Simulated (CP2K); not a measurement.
# Diethyl ether: bond lengths and angles

Diethyl ether (C₄H₁₀O), its geometry optimised with PBE in CP2K. Hydrogen atoms carry no label.

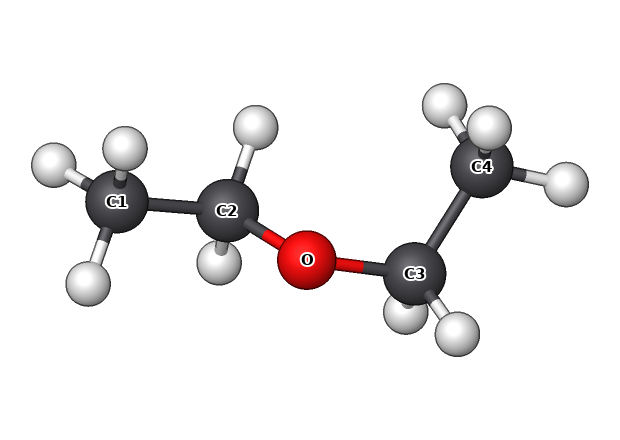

The atoms other than hydrogen don't lie in one plane. Among the bonds without hydrogen the shortest is a C–O bond with 1.433 Å, the longest a C–C bond with 1.527 Å.

| bond | length (Å) |
| --- | --- |
| C1–C2 | 1.518 |
| C2–O | 1.433 |
| O–C3 | 1.436 |
| C3–C4 | 1.527 |

| angle | degrees |
| --- | --- |
| C1–C2–O | 108.5 |
| C2–O–C3 | 113.3 |
| O–C3–C4 | 113.8 |

The run (CP2K, relaxation, PBE, C4H10O, 15 atoms, basis TZV2P-MOLOPT) took 4.2 min on 2 threads of Arm Neoverse V1, shared host.
